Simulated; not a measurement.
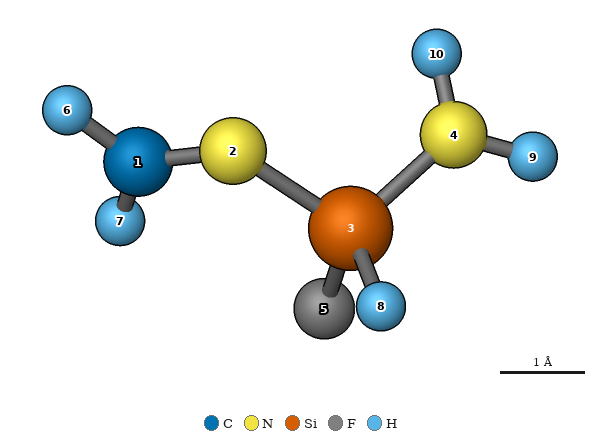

**Figure 1.** The structure as given in the input (ball-and-stick view, seen at a tilt; atoms are numbered from 1 in the order of the input). Bond lengths as drawn: C–H 1.10 Å, C–N 1.26 Å, F–Si 1.61 Å, H–N 1.00 to 1.01 Å, H–Si 1.48 Å and N–Si 1.69 to 1.73 Å.

# Run report: CH5FN2Si, single-point calculation

CH5FN2Si, set up with RKS M06-2X-d3bj/cc-pVTZ-DK.

The geometry comes from this level: PBE0-D4/def2-TZVP.

### Input
```yaml
crystal:
  periodic: [false, false, false]
  atoms:
    - {symbol: C, position_ang: [-1.692604, 0.878660, 0.529578]}
    - {symbol: N, position_ang: [-1.093547, 0.024874, -0.174478]}
    - {symbol: Si, position_ang: [0.597000, 0.067308, -0.536584]}
    - {symbol: N, position_ang: [1.220090, -1.439580, -0.095079]}
    - {symbol: F, position_ang: [1.307857, 1.280854, 0.242275]}
    - {symbol: H, position_ang: [-2.771732, 0.790153, 0.704048]}
    - {symbol: H, position_ang: [-1.203050, 1.741623, 1.004794]}
    - {symbol: H, position_ang: [0.816953, 0.368168, -1.964978]}
    - {symbol: H, position_ang: [2.178014, -1.709104, -0.233249]}
    - {symbol: H, position_ang: [0.724219, -2.054155, 0.526571]}
basis:
  gaussian: {orbitals: cc-pVTZ-DK}
hamiltonian: {xc: {name: M06-2X}, dispersion: d3bj}
output: {forces: true}
```

Machine: 4 threads of Arm Neoverse V1, 23 GiB of memory available, shared host.

Launched with:
```bash
dft run in.yaml --threads 4 --pin off --events-out ev --progress --plain --max-ram 10444MiB
```

### Output
```
Error: YAML parse error: error: line 16 column 19: hamiltonian.xc: no functional is named "M06-2X"; the names, which are not case-sensitive, are SVWN5, SPW92, PBE, PBE0, PBEsol, revPBE, revPBE0, RPBE, rPW86-PBE, HSE06, wPBEh, LC-wPBE, HISS, HF, BLYP, B3LYP, B3LYP5, BHLYP, CAM-B3LYP, r2SCAN, r2SCANh, r2SCAN0, r2SCAN50, B97, wB97, wB97X, wB97X-V, B97M-V, wB97M-V, B2PLYP, B2GP-PLYP, PBE0-DH, PBE-QIDH
  --> <input>:16:19
   |
14 | basis:
15 |   gaussian: {orbitals: cc-pVTZ-DK}
16 | hamiltonian: {xc: {name: M06-2X}, dispersion: d3bj}
   |                   ^ hamiltonian.xc: no functional is named "M06-2X"; the names, which are not case-sensitive, are SVWN5, SPW92, PBE, PBE0, PBEsol, revPBE, revPBE0, RPBE, rPW86-PBE, HSE06, wPBEh, LC-wPBE, HISS, HF, BLYP, B3LYP, B3LYP5, BHLYP, CAM-B3LYP, r2SCAN, r2SCANh, r2SCAN0, r2SCAN50, B97, wB97, wB97X, wB97X-V, B97M-V, wB97M-V, B2PLYP, B2GP-PLYP, PBE0-DH, PBE-QIDH
17 | output: {forces: true}
   |
```

### Outcome

```csv
quantity,value
outcome,refused by the program
```

### Diagnosis

A setting was made wrong on purpose: method. The program refused the input: “YAML parse error: error: line 16 column 19: hamiltonian.xc: no functional is named "M06-2X" …”

Time and hardware: the run behind this (10 atoms in its input) lasted 0.05 s of wall time on 4 threads of Arm Neoverse V1. The machine was shared, so the time is rough. The program was a development build.
